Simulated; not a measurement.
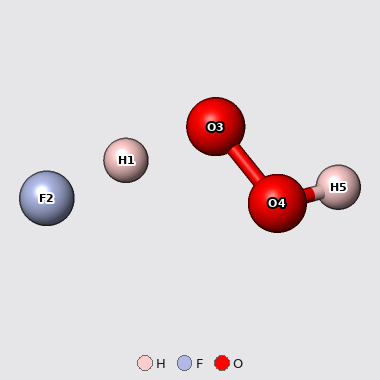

The system is the reacting system FH2O2 (fragments FH + HO₂ where the first distance is long, H₂O₂ + F where the second is long), spin multiplicity 2; the picture shows the reference structure. First axis: distance H1–O3 (bond that forms). Second axis: distance H1–F2 (bond that breaks). Relaxed at each point: all other coordinates. The grid has 13 × 13 points. Points are written as (first, second). All energies are given in eV relative to a guessed transition structure relaxed with its forming and breaking bonds held. Energies and slopes of some neighbouring points disagree (a jump in structure or state, or too coarse a mesh). In part of the range the unrestricted reference is strongly spin-contaminated. All numbers below come from UKS B3LYP-D4/def2-SVP.

Its coordinates:

```xyz
5

H    -0.4507   -0.8673    0.2901
F    -0.1240   -1.9903    0.5348
O    -0.5416    0.2543   -0.3069
O     0.4630    0.9977    0.1143
H     0.6533    1.6054   -0.6323
```

Range: distance H1–O3 (bond that forms) from 0.873 to 2.673 Å; distance H1–F2 (bond that breaks) from 0.819 to 2.319 Å.

**Predict the map.**

The lowest grid point is at (1.791 Å, 0.979 Å), −0.94 eV from a guessed transition structure relaxed with its forming and breaking bonds held. Some other grid points that lie below all their computed neighbours, which need not make them true minima: (0.954 Å, 2.013 Å) (1.65 eV higher); (1.630 Å, 1.866 Å) (1.89 eV higher). The highest grid point, (0.873 Å, 0.819 Å), lies 5.88 eV above the lowest.

```
second ↓, first →  0.873  0.954  1.065  1.191  1.329  1.476  1.630  1.791  1.957  2.129  2.306  2.487  2.673
            2.319   1.05   0.73   0.86   1.38   2.09   2.81   1.02   1.24   1.34   1.39   1.41   1.42   1.43
            2.164   1.03   0.72   0.85   1.38   2.08   2.81   1.00   1.24   1.35   1.40   1.43   1.44   1.45
            2.013   1.03   0.72   0.85   1.37   2.07   2.79   0.98   1.25   1.37   1.44   1.47   1.48   1.49
            1.866   1.05   0.73   0.86   1.36   2.03   2.67   0.96   1.26   1.41   1.49   1.52   1.54   1.55
            1.723   1.08   0.74   0.82   1.27   1.85   2.39   2.74   2.93   3.08   3.21   3.31   3.39   3.46
            1.584   1.09   0.70   0.71   1.07   1.53   1.91   2.10   2.26   2.41   2.54   2.64   2.73   2.80
            1.450   1.11   0.65   0.56   0.78   1.08   1.28   1.41   1.54   1.67   1.78   1.87   1.95   2.02
            1.321   1.19   0.62   0.38   0.42   0.54   0.60   0.68   0.78   0.89   0.98   1.07   1.14   1.19
            1.199   1.38   0.66   0.22   0.05   0.00  −0.04  −0.01   0.06   0.13   0.21   0.28   0.34   0.40
            1.084   1.78   0.86   0.18  −0.21  −0.44  −0.56  −0.59  −0.56  −0.51  −0.45  −0.39  −0.34  −0.29
            0.979   2.49   1.33   0.38  −0.23  −0.62  −0.84  −0.93  −0.94  −0.91  −0.86  −0.81  −0.76  −0.72
            0.886   3.63   2.20   0.97   0.14  −0.40  −0.71  −0.86  −0.91  −0.90  −0.87  −0.82  −0.78  −0.74
            0.819   4.94   3.28   1.81   0.81   0.16  −0.22  −0.41  −0.48  −0.49  −0.47  −0.43  −0.39  −0.35
```

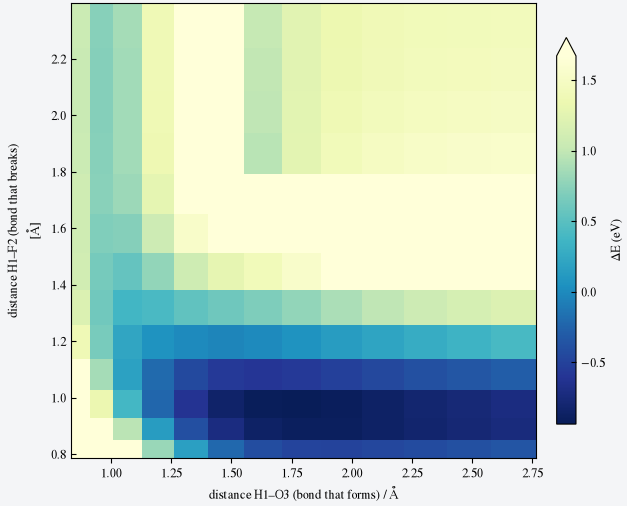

Drawn: one coloured cell a grid point, one colour for all values above the top of the scale.

Each point was launched as `dft run input.yaml --threads 1 --pin off --max-ram 2560MiB --backend cpu --events-out ev --progress --plain --runs-dir out`. The whole map (169 points run) took 45 min on 1 thread of Arm Neoverse V1, on a shared host.
